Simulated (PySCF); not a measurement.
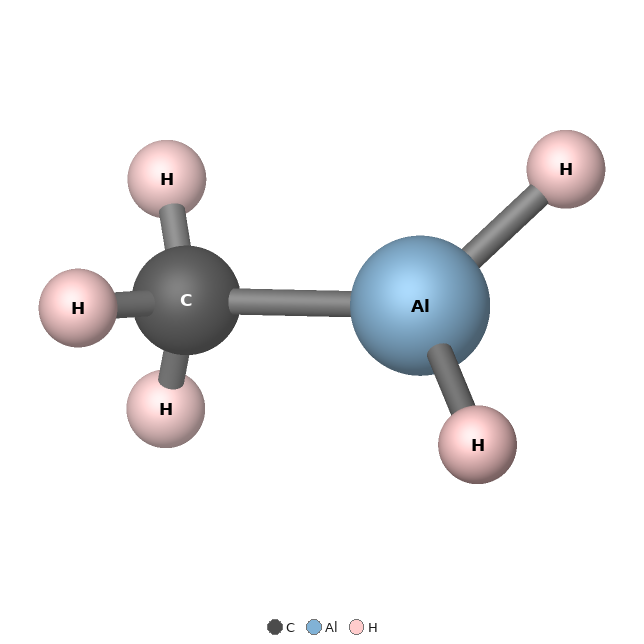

The computed structure is the end point of a GFN2-xTB optimisation. No frequency run is at hand to confirm it as a minimum. Level of theory: PBE0/pcSseg-1, gas phase (PySCF 2.14.0).

### Estimate the dipole moment.

0.84 D.

### Estimate the HOMO energy (Kohn–Sham orbital).

−8.21 eV.

### Give the HOMO–LUMO gap at this level.

6.86 eV.

The geometry is semi-empirical. Around Al such bond lengths and angles can be off by a tenth of an ångström or more and by several degrees, and values that hang on the shape move with them.

Timing: the PBE0/pcSseg-1 NMR shielding run behind this (7 atoms in its input) took 2.5 s of wall time on one thread of Arm Neoverse V2, with a peak memory of 0.3 GiB. The host was shared with other jobs, which can slow a run.
